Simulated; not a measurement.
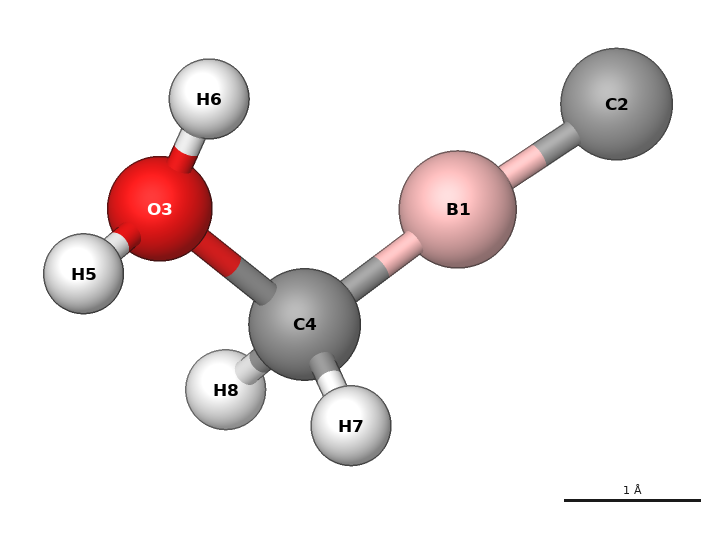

Atoms carry their numbers in the input. Charge +1, singlet. The computed structure is the end point of a PBE0-D4/def2-TZVP optimisation. No frequency run is at hand to confirm it as a minimum.

List the bonds and their lengths.

| bond | length (Å) |
| --- | --- |
| B1–C2 | 1.474 |
| B1–C4 | 1.507 |
| O3–C4 | 1.560 |
| O3–H5 | 0.975 |
| O3–H6 | 0.976 |
| C4–H7 | 1.095 |
| C4–H8 | 1.093 |

Cost: the PBE0-D4/def2-TZVP run behind this (8 atoms in its input) took 27 s of wall time on 2 threads of Intel Xeon Platinum 8259CL. The host was shared with other jobs. The program was a development build.
